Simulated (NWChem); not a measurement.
# C4H11N (butylamine): levels of theory compared

We compute a comparison of 4 runs (BP86/3-21G, BP86/STO-3G, BP86/6-31G, BP86/6-31G*) of C4H11N (butylamine). 

Program for the calculation: NWChem 7.3.0.

4 further runs of the same task are left out: 4 that didn't finish.

## 1. The structure to begin with

C4H11N: 16 atoms, total charge 0, spin state singlet. As SMILES, `CCCCN`. Geometry: relaxed at PBE0-D4/def2-TZVP. This is one conformer, not always the lowest.

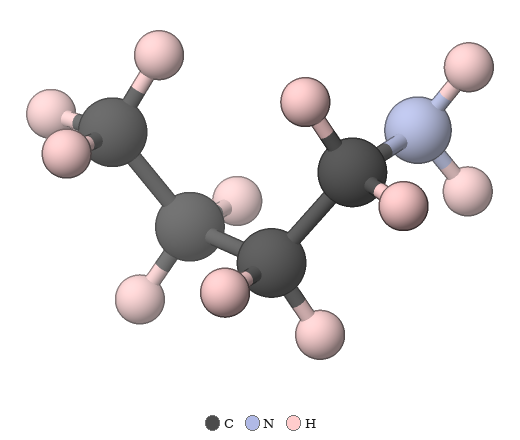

The structure, seen from a chosen angle (carbon dark grey, nitrogen light blue, hydrogen pink).

## 2. The energy at BP86/3-21G (run 1)

c4h11n.nw reads:

```
echo
start c4h11n
title "C4H11N BP86"
memory 2200 mb

geometry units angstrom noautosym nocenter noautoz
  C       -1.250500       0.067600       1.444100
  C       -0.876000       0.855300       0.200000
  C       -0.381200      -0.013100      -0.950000
  C        0.882300      -0.804400      -0.651300
  N        1.974000       0.078300      -0.267700
  H       -0.379200      -0.422200       1.884700
  H       -1.991200      -0.705900       1.217800
  H       -1.676900       0.720300       2.209400
  H       -0.101800       1.584200       0.454000
  H       -1.744800       1.425500      -0.145100
  H       -0.198700       0.621000      -1.826900
  H       -1.166700      -0.718700      -1.245200
  H        0.698100      -1.488300       0.183000
  H        1.111700      -1.436300      -1.523600
  H        2.799400      -0.453500      -0.024300
  H        2.228300       0.680500      -1.042000
end

basis spherical bse
  * library 3-21G
end

dft
  xc becke88 perdew86
  grid fine
  convergence energy 1e-08
  iterations 100
  mulliken
  print low
end

task dft
```

The run is started by

```sh
nwchem c4h11n.nw > c4h11n.out
```

Log:

```text
[...]
 d= 0,ls=0.0,diis     1   -212.5613977952 -4.05D+02  1.32D-02  6.06D-01     1.5
[...]
 d= 0,ls=0.0,diis     8   -212.6176320437  7.66D-10  3.03D-06  2.36D-08     9.3
         Total DFT energy =     -212.617632043744
      One electron energy =     -667.134575591704
           Coulomb energy =      294.497036762470
    Exchange-Corr. energy =      -32.681403267332
 Nuclear repulsion energy =      192.701310052822
[...]
      Total Density - Mulliken Population Analysis
     ---------------------------------------------
    Atom       Charge   Shell Charges
 -----------   ------   -------------------------------------------------------
    1 C    6     6.60   1.99  0.37  1.68  1.11  1.45
    2 C    6     6.40   1.99  0.36  1.68  1.08  1.29
    3 C    6     6.39   1.99  0.36  1.68  1.08  1.29
    4 C    6     6.26   1.99  0.37  1.66  1.02  1.23
    5 N    7     7.65   1.99  0.38  1.87  1.34  2.07
    6 H    1     0.79   0.47  0.32
    7 H    1     0.81   0.47  0.34
    8 H    1     0.80   0.47  0.33
    9 H    1     0.78   0.47  0.31
   10 H    1     0.81   0.47  0.34
[...]
```

It took 9.9 s on 1 thread of Intel Xeon 6975P-C (Granite Rapids), shared host; peak memory 0.12 GiB.

## 3. A single-point energy at BP86/STO-3G (run 2)

c4h11n.nw reads:

```
echo
start c4h11n
memory stack 880 mb heap 220 mb global 1100 mb
charge 0

geometry units au noautosym nocenter noautoz
 C  -2.36310252  0.12774549  2.72895350
 C  -1.65540009  1.61628275  0.37794522
 C  -0.72036360 -0.02475541 -1.79523982
 C   1.66730536 -1.52009569 -1.23077862
 N   3.73031937  0.14796556 -0.50587968
 H  -0.71658415 -0.79784237  3.56156683
 H  -3.76282266 -1.33395767  2.30130847
 H  -3.16888174  1.36116973  4.17516090
 H  -0.19237412  2.99370413  0.85793566
 H  -3.29719414  2.69380459 -0.27419926
 H  -0.37548858  1.17351992 -3.45234066
 H  -2.20474347 -1.35814617 -2.35308697
 H   1.31921781 -2.81247939  0.34581988
 H   2.10080853 -2.71421363 -2.87918672
 H   5.29009931 -0.85699080 -0.04592034
 H   4.21087672  1.28595863 -1.96909462
end

basis "ao basis" spherical bse
 C library STO-3G
 N library STO-3G
 H library STO-3G
end

dft
 xc becke88 perdew86
 grid fine
 convergence energy 1e-08
 maxiter 100
 mulliken
 noprint "final vectors analysis"
end

task dft energy
```

The run is started by

```sh
nwchem c4h11n.nw > c4h11n.out
```

Log:

```text
[...]
          Wavefunction type:  closed shell.
          No. of atoms     :    16
          No. of electrons :    42
[...]
          Charge           :     0
          Spin multiplicity:     1
[...]
          AO basis - number of functions:    36
[...]
              XC Information
              --------------
                    Becke 1988 Exchange Functional  1.000
                Perdew 1981 Correlation Functional  1.000 local
                Perdew 1986 Correlation Functional  1.000 non-local
[...]
 d= 0,ls=0.0,diis     1   -211.1179350169 -4.04D+02  2.59D-02  3.35D-01     1.2
[...]
 d= 0,ls=0.0,diis     8   -211.1642819734 -1.09D-09  5.59D-07  3.14D-10     7.0
         Total DFT energy =     -211.164281973441
      One electron energy =     -666.517556162393
           Coulomb energy =      295.463685975457
    Exchange-Corr. energy =      -32.811707972965
 Nuclear repulsion energy =      192.701296186460
[...]
      Total Density - Mulliken Population Analysis
     ---------------------------------------------
    Atom       Charge   Shell Charges
 -----------   ------   -------------------------------------------------------
    1 C    6     6.24   1.99  1.20  3.05
    2 C    6     6.14   1.99  1.19  2.97
    3 C    6     6.14   1.99  1.19  2.96
    4 C    6     6.07   1.99  1.18  2.91
    5 N    7     7.41   1.99  1.57  3.84
    6 H    1     0.92   0.92
    7 H    1     0.93   0.93
    8 H    1     0.92   0.92
    9 H    1     0.91   0.91
   10 H    1     0.93   0.93
[...]
```

It took 7.8 s on 1 thread of Intel Xeon 6975P-C (Granite Rapids), shared host; peak memory 0.12 GiB.

Run 3 isn't shown in full; the table further down has it.

## 4. A single-point energy at BP86/6-31G(d) (spherical functions) (run 4)

nw.nw reads:

```
start nw
title "C4H11N BP86"
memory total 2200 mb

geometry units angstrom noautosym nocenter noautoz
  C       -1.250500       0.067600       1.444100
  C       -0.876000       0.855300       0.200000
  C       -0.381200      -0.013100      -0.950000
  C        0.882300      -0.804400      -0.651300
  N        1.974000       0.078300      -0.267700
  H       -0.379200      -0.422200       1.884700
  H       -1.991200      -0.705900       1.217800
  H       -1.676900       0.720300       2.209400
  H       -0.101800       1.584200       0.454000
  H       -1.744800       1.425500      -0.145100
  H       -0.198700       0.621000      -1.826900
  H       -1.166700      -0.718700      -1.245200
  H        0.698100      -1.488300       0.183000
  H        1.111700      -1.436300      -1.523600
  H        2.799400      -0.453500      -0.024300
  H        2.228300       0.680500      -1.042000
end

basis "ao basis" spherical bse
  C library 6-31G*
  N library 6-31G*
  H library 6-31G*
end

dft
  xc becke88 perdew86
  mult 1
  grid fine
  convergence energy 1e-08
  maxiter 100
  mulliken
  noprint "final vectors analysis"
end

task dft energy
```

The run is started by

```sh
nwchem nw.nw > nw.out
```

Log:

```text
[...]
          Wavefunction type:  closed shell.
          No. of atoms     :    16
          No. of electrons :    42
[...]
          Charge           :     0
          Spin multiplicity:     1
[...]
          AO basis - number of functions:    92
[...]
              XC Information
              --------------
                    Becke 1988 Exchange Functional  1.000
                Perdew 1981 Correlation Functional  1.000 local
                Perdew 1986 Correlation Functional  1.000 non-local
[...]
 d= 0,ls=0.0,diis     1   -213.7226465900 -4.06D+02  9.70D-03  5.04D-01     2.9
[...]
 d= 0,ls=0.0,diis    11   -213.7761802808 -1.17D-11  3.17D-08  1.50D-11    26.2
         Total DFT energy =     -213.776180280765
      One electron energy =     -668.707047555063
           Coulomb energy =      295.023343373009
    Exchange-Corr. energy =      -32.793786151532
 Nuclear repulsion energy =      192.701310052822
[...]
      Total Density - Mulliken Population Analysis
     ---------------------------------------------
    Atom       Charge   Shell Charges
 -----------   ------   -------------------------------------------------------
    1 C    6     6.49   2.00  0.67  2.13  0.64  1.02  0.03
    2 C    6     6.26   2.00  0.67  2.11  0.57  0.88  0.04
    3 C    6     6.28   2.00  0.67  2.11  0.59  0.89  0.04
    4 C    6     6.17   2.00  0.67  2.08  0.54  0.83  0.05
    5 N    7     7.71   2.00  0.78  2.50  0.88  1.52  0.03
    6 H    1     0.83   0.52  0.31
    7 H    1     0.85   0.52  0.33
    8 H    1     0.85   0.52  0.32
    9 H    1     0.84   0.52  0.31
   10 H    1     0.86   0.53  0.33
[...]
```

Wall time 27 s (1 thread of Intel Xeon 6975P-C (Granite Rapids), shared host); peak memory 0.12 GiB.

## 5. Overview of the runs

```
run                              level  energy (Eh)  wall time
  1                         BP86/3-21G  -212.617632      9.9 s
  2                        BP86/STO-3G  -211.164282      7.8 s
  3                         BP86/6-31G  -213.729099       18 s
  4  BP86/6-31G* (spherical functions)  -213.776180       27 s
```

## 6. Results

```
            quantity          value
 run 4: total energy  -213.77618 Eh
run 4: dipole moment         1.35 D
```

What this shows: Over runs 2, 3, 4 the dipole moment (its size) runs from 1.35 D (BP86/6-31G*) to 1.60 D (BP86/6-31G). In run 2 the basis is minimal, so the values are rough. All runs together took 62 s, the longest 27 s.
